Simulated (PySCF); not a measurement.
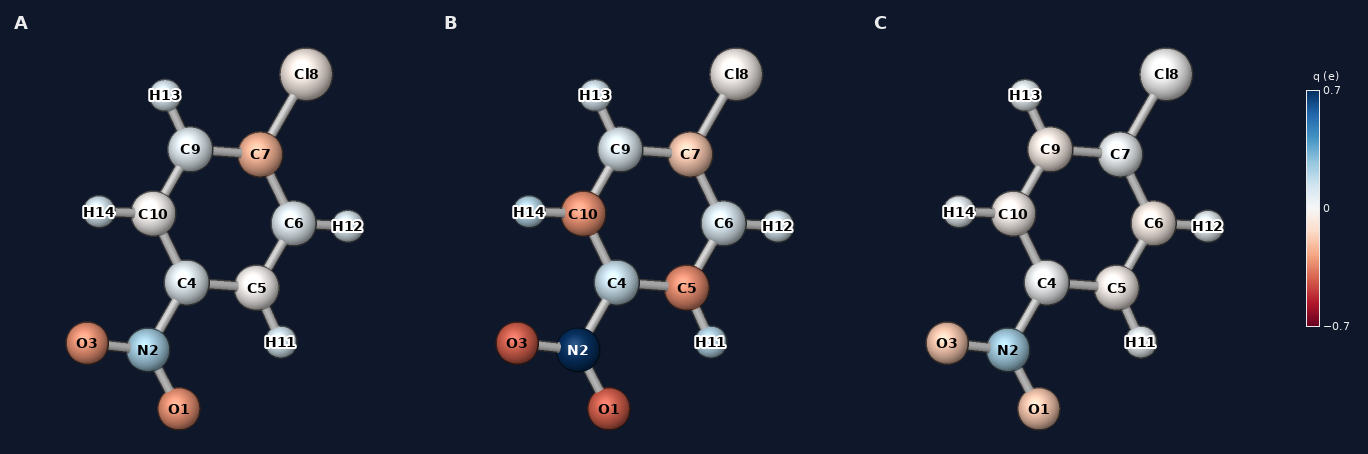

Atomic charges of one calculation by 3 schemes, on one colour scale. Computed geometry: GFN2-xTB optimisation. No frequency run is at hand to confirm it as a minimum. Computed with PBE0/pcSseg-1 (PySCF 2.14.0).

The schemes are ESP-fitted, Hirshfeld, Mulliken. Which panel shows which?

A Mulliken, B ESP-fitted, C Hirshfeld.

List the charges (e), one line for each set of equivalent atoms.

```
    atom  Mulliken  ESP-fitted  Hirshfeld
  O1, O3     −0.31       −0.42      −0.18
      N2      0.24        0.70       0.24
      C4      0.07        0.16       0.02
 C5, C10     −0.02       −0.33      −0.03
  C6, C9      0.07        0.10      −0.05
      C7     −0.24       −0.18       0.03
     Cl8     −0.05       −0.03       0.00
H11, H14      0.13        0.20       0.06
H12, H13      0.11        0.12       0.06
```

The PBE0/pcSseg-1 NMR shielding run behind this (14 atoms in its input) took 52 s (wall time) on one thread of Intel Xeon Platinum 8375C, with a peak memory of 0.84 GiB. The host was shared, so the time is rough.
